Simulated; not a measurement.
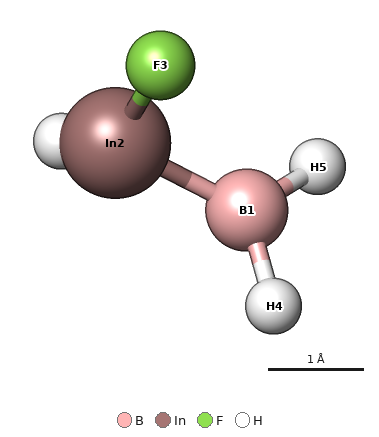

**Figure 1.** The structure as given in the input (ball-and-stick view, seen at a tilt; atoms are numbered from 1 in the order of the input). Sticks mark near contacts. Bond lengths as drawn: B–H 1.13 to 1.22 Å, B–In 1.61 Å, F–In 1.46 Å and H–In 0.62 Å.

**InBH3F: geometry relaxation (part 1 of 2)**

InBH3F, SMILES [BH2][InH][F], computed with BCCD(T)/ANO-RCC-MB, RHF.

The run did not end well. The geometry: force field.

Log
```
The last accepted step is kept in runs//last_step.txt (removed where the run ends without a failure and the disk answers)
Functional definition: HF
  name "HF"
  exchange = exact_x
  correlation = 0
947 factors; integrals over basis functions are off by at most 3.3e-9 eV
mean field evaluation 1: about -155376.8053 eV, gradient 2.5e1 eV
mean field evaluation 2: about -155376.9625 eV, gradient 2.5e1 eV
mean field evaluation 4: about -155379.9124 eV, gradient 2.3e0 eV
mean field evaluation 8: about -155380.0886 eV, gradient 3.1e-2 eV
mean field evaluation 16: about -155380.0866 eV, gradient 7.3e-9 eV
mean field -155380.08658185 eV, -5710.1128614774 hartree, gradient 1.5e-8 eV, S^2 0.000000; 0 other end points of the search recorded, 0 dependent functions left out
reference -155380.08658185 eV, -5710.1128614774 hartree; 33, 33 occupied and 7, 7 virtual orbitals, 947 factors
second order -1.73828913 eV of doubles, -0.00000000 eV of singles
cycle   1  -2.00498919 eV  change   -2.7e-1 eV  update   7.2e-2
cycle   2  -2.16203237 eV  change   -1.6e-1 eV  update   2.7e-2
cycle   3  -2.21134681 eV  change   -4.9e-2 eV  update   1.7e-2
cycle   4  -2.21193995 eV  change   -5.9e-4 eV  update   6.3e-3
cycle   5  -2.21120163 eV  change    7.4e-4 eV  update   3.3e-3
cycle   6  -2.21227427 eV  change   -1.1e-3 eV  update   1.6e-3
cycle   7  -2.21223496 eV  change    3.9e-5 eV  update   7.0e-4
cycle   8  -2.21234705 eV  change   -1.1e-4 eV  update   4.0e-4
cycle   9  -2.21254123 eV  change   -1.9e-4 eV  update   2.1e-4
cycle  10  -2.21249734 eV  change    4.4e-5 eV  update   9.4e-5
cycle  11  -2.21248433 eV  change    1.3e-5 eV  update   4.8e-5
cycle  12  -2.21247057 eV  change    1.4e-5 eV  update   2.4e-5
cycle  13  -2.21248491 eV  change   -1.4e-5 eV  update   1.1e-5
cycle  14  -2.21248676 eV  change   -1.8e-6 eV  update   3.7e-6
cycle  15  -2.21248698 eV  change   -2.2e-7 eV  update   1.6e-6
cycle  16  -2.21248534 eV  change    1.6e-6 eV  update   7.5e-7
cycle  17  -2.21248504 eV  change    3.1e-7 eV  update   3.1e-7
cycle  18  -2.21248499 eV  change    4.5e-8 eV  update   1.4e-7
cycle  19  -2.21248498 eV  change    1.5e-8 eV  update   5.9e-8
cycle  20  -2.21248499 eV  change   -1.3e-8 eV  update   2.6e-8
cycle  21  -2.21248467 eV  change    3.1e-7 eV  update   1.1e-7
cycle  22  -2.21248468 eV  change   -9.4e-9 eV  update   4.3e-8
cycle  23  -2.21248468 eV  change    6.1e-9 eV  update   1.6e-8
cycle  24  -2.21248468 eV  change   -6.3e-9 eV  update   6.4e-9
perturbative correction -0.09418021 eV, -0.0034610588 hartree
the calculation of the forces begins
mean field evaluation 32: about -155380.0866 eV, gradient 1.5e-8 eV
WARN: the results are in doubt because the basis set is contracted for relativity, which is off
relax step   1: F+E_penalty+E_count = -155382.39324674 eV  Δ(F+E_penalty+E_count) = +0.000e0 eV  max|allowed force component| = 3.030e2 eV/Å  Δτ_max = 0.0000 Å  (78 SCF iters, accepted)
these checks for a lower state are left out or cut short: starts, cluster_reference, orbital_swaps, neighbouring_geometries, increment
951 factors; integrals over basis functions are off by at most 3.3e-9 eV
mean field -155429.44346577 eV, -5711.9266935064 hartree, gradient 2.7e-8 eV, S^2 0.000000; 0 other end points of the search recorded, 0 dependent functions left out
reference -155429.44346577 eV, -5711.9266935064 hartree; 33, 33 occupied and 7, 7 virtual orbitals, 951 factors
second order -1.78735902 eV of doubles, -0.00000000 eV of singles
cycle   1  -2.06166184 eV  change   -2.7e-1 eV  update   7.4e-2
cycle   2  -2.23031108 eV  change   -1.7e-1 eV  update   2.7e-2
cycle   3  -2.28085653 eV  change   -5.1e-2 eV  update   1.7e-2
cycle   4  -2.28079841 eV  change    5.8e-5 eV  update   5.6e-3
cycle   5  -2.27899262 eV  change    1.8e-3 eV  update   2.9e-3
cycle   6  -2.27967037 eV  change   -6.8e-4 eV  update   1.3e-3
cycle   7  -2.27974560 eV  change   -7.5e-5 eV  update   6.2e-4
cycle   8  -2.27989130 eV  change   -1.5e-4 eV  update   3.3e-4
cycle   9  -2.28007978 eV  change   -1.9e-4 eV  update   1.5e-4
cycle  10  -2.28006052 eV  change    1.9e-5 eV  update   6.7e-5
cycle  11  -2.28005076 eV  change    9.8e-6 eV  update   4.0e-5
cycle  12  -2.28003891 eV  change    1.2e-5 eV  update   2.5e-5
cycle  13  -2.28005352 eV  change   -1.5e-5 eV  update   1.2e-5
cycle  14  -2.28005661 eV  change   -3.1e-6 eV  update   3.9e-6
cycle  15  -2.28005690 eV  change   -2.9e-7 eV  update   1.4e-6
cycle  16  -2.28005533 eV  change    1.6e-6 eV  update   6.2e-7
cycle  17  -2.28005518 eV  change    1.5e-7 eV  update   2.6e-7
cycle  18  -2.28005511 eV  change    7.2e-8 eV  update   1.2e-7
cycle  19  -2.28005511 eV  change    2.4e-9 eV  update   5.2e-8
cycle  20  -2.28005511 eV  change   -4.5e-9 eV  update   1.9e-8
cycle  21  -2.28005501 eV  change    9.7e-8 eV  update   8.0e-8
cycle  22  -2.28005506 eV  change   -4.5e-8 eV  update   3.7e-8
cycle  23  -2.28005505 eV  change    5.9e-9 eV  update   1.3e-8
cycle  24  -2.28005506 eV  change   -8.8e-9 eV  update   6.2e-9
cycle  25  -2.28005506 eV  change   -1.9e-9 eV  update   2.5e-9
perturbative correction -0.10238980 eV, -0.0037627558 hartree
the calculation of the forces begins
WARN: the results are in doubt because the basis set is contracted for relativity, which is off
relax step   2: F+E_penalty+E_count = -155431.82591064 eV  Δ(F+E_penalty+E_count) = -4.943e1 eV  max|allowed force component| = 6.443e1 eV/Å  Δτ_max = 0.1949 Å  (64 SCF iters, accepted)
these checks for a lower state are left out or cut short: starts, cluster_reference, orbital_swaps, neighbouring_geometries, increment
948 factors; integrals over basis functions are off by at most 3.3e-9 eV
mean field -155447.86205481 eV, -5712.6035641689 hartree, gradient 2.3e-8 eV, S^2 0.000000; 0 other end points of the search recorded, 0 dependent functions left out
reference -155447.86205481 eV, -5712.6035641689 hartree; 33, 33 occupied and 7, 7 virtual orbitals, 948 factors
second order -1.71091905 eV of doubles, -0.00000000 eV of singles
cycle   1  -1.95620509 eV  change   -2.5e-1 eV  update   7.8e-2
cycle   2  -2.12136401 eV  change   -1.7e-1 eV  update   2.8e-2
cycle   3  -2.17109665 eV  change   -5.0e-2 eV  update   1.7e-2
cycle   4  -2.17047078 eV  change    6.3e-4 eV  update   4.4e-3
cycle   5  -2.16910924 eV  change    1.4e-3 eV  update   2.4e-3
cycle   6  -2.16966800 eV  change   -5.6e-4 eV  update   9.9e-4
cycle   7  -2.16962058 eV  change    4.7e-5 eV  update   4.4e-4
cycle   8  -2.16961379 eV  change    6.8e-6 eV  update   2.0e-4
cycle   9  -2.16973084 eV  change   -1.2e-4 eV  update   9.4e-5
cycle  10  -2.16975804 eV  change   -2.7e-5 eV  update   4.3e-5
cycle  11  -2.16975006 eV  change    8.0e-6 eV  update   2.1e-5
cycle  12  -2.16974864 eV  change    1.4e-6 eV  update   9.3e-6
cycle  13  -2.16974633 eV  change    2.3e-6 eV  update   5.1e-6
cycle  14  -2.16975005 eV  change   -3.7e-6 eV  update   2.9e-6
cycle  15  -2.16975108 eV  change   -1.0e-6 eV  update   1.3e-6
cycle  16  -2.16975033 eV  change    7.5e-7 eV  update   5.7e-7
cycle  17  -2.16974998 eV  change    3.5e-7 eV  update   2.8e-7
cycle  18  -2.16975000 eV  change   -2.3e-8 eV  update   8.2e-8
cycle  19  -2.16975002 eV  change   -1.8e-8 eV  update   3.5e-8
cycle  20  -2.16975002 eV  change   -6.7e-9 eV  update   1.7e-8
cycle  21  -2.16974991 eV  change    1.1e-7 eV  update   6.9e-8
cycle  22  -2.16974991 eV  change  -1.7e-10 eV  update   2.4e-8
cycle  23  -2.16974991 eV  change    8.2e-9 eV  update   9.8e-9
cycle  24  -2.16974991 eV  change  -2.9e-10 eV  update   4.4e-9
perturbative correction -0.11616411 eV, -0.0042689522 hartree
the calculation of the forces begins
WARN: the results are in doubt because the basis set is contracted for relativity, which is off
relax step   3: F+E_penalty+E_count = -155450.14796882 eV  Δ(F+E_penalty+E_count) = -1.832e1 eV  max|allowed force component| = 4.321e1 eV/Å  Δτ_max = 0.1914 Å  (58 SCF iters, accepted)
these checks for a lower state are left out or cut short: starts, cluster_reference, orbital_swaps, neighbouring_geometries, increment
948 factors; integrals over basis functions are off by at most 3.3e-9 eV
mean field evaluation 64: about -155458.3831 eV, gradient 1.0e-2 eV
mean field -155458.46673795 eV, -5712.9932790863 hartree, gradient 2.2e-8 eV, S^2 0.000000; 0 other end points of the search recorded, 0 dependent functions left out
reference -155458.46673795 eV, -5712.9932790863 hartree; 33, 33 occupied and 7, 7 virtual orbitals, 948 factors
second order -1.69874431 eV of doubles, -0.00000000 eV of singles
cycle   1  -1.94460299 eV  change   -2.5e-1 eV  update   8.3e-2
cycle   2  -2.11922174 eV  change   -1.7e-1 eV  update   3.0e-2
cycle   3  -2.17145761 eV  change   -5.2e-2 eV  update   1.9e-2
cycle   4  -2.17035068 eV  change    1.1e-3 eV  update   3.8e-3
cycle   5  -2.16910933 eV  change    1.2e-3 eV  update   2.2e-3
cycle   6  -2.16947521 eV  change   -3.7e-4 eV  update   8.3e-4
cycle   7  -2.16935153 eV  change    1.2e-4 eV  update   3.7e-4
cycle   8  -2.16924834 eV  change    1.0e-4 eV  update   1.8e-4
cycle   9  -2.16934628 eV  change   -9.8e-5 eV  update   8.1e-5
cycle  10  -2.16939274 eV  change   -4.6e-5 eV  update   3.0e-5
cycle  11  -2.16939116 eV  change    1.6e-6 eV  update   1.2e-5
cycle  12  -2.16939136 eV  change   -2.0e-7 eV  update   4.4e-6
cycle  13  -2.16938617 eV  change    5.2e-6 eV  update   2.1e-6
cycle  14  -2.16938601 eV  change    1.5e-7 eV  update   8.0e-7
cycle  15  -2.16938649 eV  change   -4.8e-7 eV  update   3.4e-7
cycle  16  -2.16938653 eV  change   -4.1e-8 eV  update   1.1e-7
cycle  17  -2.16938651 eV  change    1.9e-8 eV  update   5.1e-8
cycle  18  -2.16938649 eV  change    2.3e-8 eV  update   2.4e-8
cycle  19  -2.16938609 eV  change    4.0e-7 eV  update   1.1e-7
cycle  20  -2.16938605 eV  change    4.5e-8 eV  update   5.6e-8
cycle  21  -2.16938602 eV  change    3.3e-8 eV  update   2.3e-8
cycle  22  -2.16938601 eV  change    1.5e-9 eV  update   1.1e-8
cycle  23  -2.16938602 eV  change   -6.1e-9 eV  update   5.4e-9
cycle  24  -2.16938602 eV  change   -1.9e-9 eV  update   1.5e-9
perturbative correction -0.12874666 eV, -0.0047313525 hartree
the calculation of the forces begins
WARN: the results are in doubt because the basis set is contracted for relativity, which is off
relax step   4: F+E_penalty+E_count = -155460.76487063 eV  Δ(F+E_penalty+E_count) = -1.062e1 eV  max|allowed force component| = 2.254e1 eV/Å  Δτ_max = 0.1946 Å  (54 SCF iters, accepted)
these checks for a lower state are left out or cut short: starts, cluster_reference, orbital_swaps, neighbouring_geometries, increment
947 factors; integrals over basis functions are off by at most 3.3e-9 eV
mean field -155463.56628776 eV, -5713.1806840852 hartree, gradient 1.7e-8 eV, S^2 0.000000; 0 other end points of the search recorded, 0 dependent functions left out
reference -155463.56628776 eV, -5713.1806840852 hartree; 33, 33 occupied and 7, 7 virtual orbitals, 947 factors
second order -1.74305342 eV of doubles, -0.00000000 eV of singles
cycle   1  -2.00877707 eV  change   -2.7e-1 eV  update   8.9e-2
cycle   2  -2.20024563 eV  change   -1.9e-1 eV  update   3.3e-2
cycle   3  -2.25928286 eV  change   -5.9e-2 eV  update   2.1e-2
cycle   4  -2.25808744 eV  change    1.2e-3 eV  update   3.9e-3
cycle   5  -2.25691460 eV  change    1.2e-3 eV  update   2.3e-3
cycle   6  -2.25718347 eV  change   -2.7e-4 eV  update   8.7e-4
cycle   7  -2.25701380 eV  change    1.7e-4 eV  update   3.8e-4
cycle   8  -2.25680671 eV  change    2.1e-4 eV  update   1.7e-4
cycle   9  -2.25686037 eV  change   -5.4e-5 eV  update   8.2e-5
cycle  10  -2.25692436 eV  change   -6.4e-5 eV  update   3.6e-5
cycle  11  -2.25693018 eV  change   -5.8e-6 eV  update   1.4e-5
cycle  12  -2.25693246 eV  change   -2.3e-6 eV  update   5.9e-6
cycle  13  -2.25692571 eV  change    6.7e-6 eV  update   2.5e-6
cycle  14  -2.25692493 eV  change    7.8e-7 eV  update   1.0e-6
cycle  15  -2.25692544 eV  change   -5.1e-7 eV  update   6.2e-7
cycle  16  -2.25692567 eV  change   -2.2e-7 eV  update   3.3e-7
cycle  17  -2.25692565 eV  change    1.7e-8 eV  update   1.9e-7
cycle  18  -2.25692558 eV  change    7.2e-8 eV  update   9.6e-8
cycle  19  -2.25692556 eV  change    2.4e-8 eV  update   4.5e-8
cycle  20  -2.25692553 eV  change    2.1e-8 eV  update   2.5e-8
cycle  21  -2.25692528 eV  change    2.5e-7 eV  update   1.4e-7
cycle  22  -2.25692521 eV  change    7.7e-8 eV  update   7.5e-8
cycle  23  -2.25692516 eV  change    5.2e-8 eV  update   3.5e-8
cycle  24  -2.25692516 eV  change   -1.7e-9 eV  update   1.6e-8
cycle  25  -2.25692515 eV  change    3.6e-9 eV  update   7.0e-9
perturbative correction -0.14164042 eV, -0.0052051893 hartree
the calculation of the forces begins
WARN: the results are in doubt because the basis set is contracted for relativity, which is off
```

Time and hardware: the run behind this (6 atoms in its input) was stopped at its time limit after 2.9 min of wall time on one thread of AMD EPYC 9R45 (Zen 5). Launch command: `dft run run.yaml --threads 1 --pin off --max-ram 2610MiB --events-out events.jsonl --progress --plain --runs-dir runs`. The host was shared, so the time is rough. The program was a development build.
